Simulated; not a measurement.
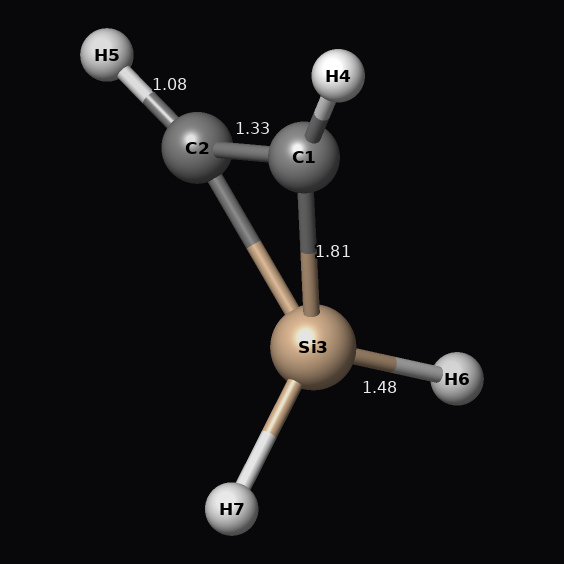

Bond lengths are marked in Å; every bond is drawn as one stick. The computed structure is the end point of a PBE0-D4/def2-TZVP optimisation. No frequency run is at hand to confirm it as a minimum.

Assign a bond order to each marked bond.

C1–C2 double; C1–Si3 single; C2–H5 single; Si3–H6 single.

Give the structure as SMILES.

C1=C[SiH2]1

Run time: the PBE0-D4/def2-TZVP relaxation behind this (7 atoms in its input) needed 9.5 s of wall time on 2 threads of Arm Neoverse V2. The host was shared with other jobs. The program was a development build.
